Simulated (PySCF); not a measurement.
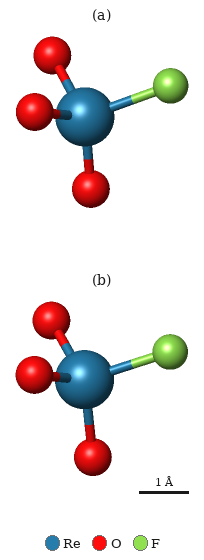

The structure of ReO$_{3}$F (charge −1, multiplicity 2) before (top) and after (bottom) a relaxation, at one scale.

The picture is a ball-and-stick view, seen at a tilt.

These are results of PySCF, UKS PBE, Re def2-SVP with ECP60, O def2-SVP, F def2-SVP; non-relativistic Hamiltonian with scalar-relativistic core potentials; density fitting, not measurements. 

**Describe what moved and what it gained.**

The largest move after the best rigid fit is that of an O atom, 0.082 Å. Largest moves by element: O 0.082 Å, Re 0.050 Å, F 0.026 Å. Some distances before and after: O–Re 1.634 → 1.758 Å, O–Re 1.827 → 1.776 Å, F–Re 1.964 → 1.933 Å. Among the angles between lasting bonds that change: O–Re–F 109.7° → 106.5°, O–Re–F 105.9° → 108.0°. Over 5 geometry steps the energy falls by 0.495 eV. Largest force component: 6.2 eV/Å at the start, 0.0064 eV/Å at the end. Cost: 21 s on 2 threads of Arm Neoverse V1, with other jobs on the host, peak memory 0.61 GiB.

Limits of the set-up: the basis has no diffuse functions, which an anion needs.
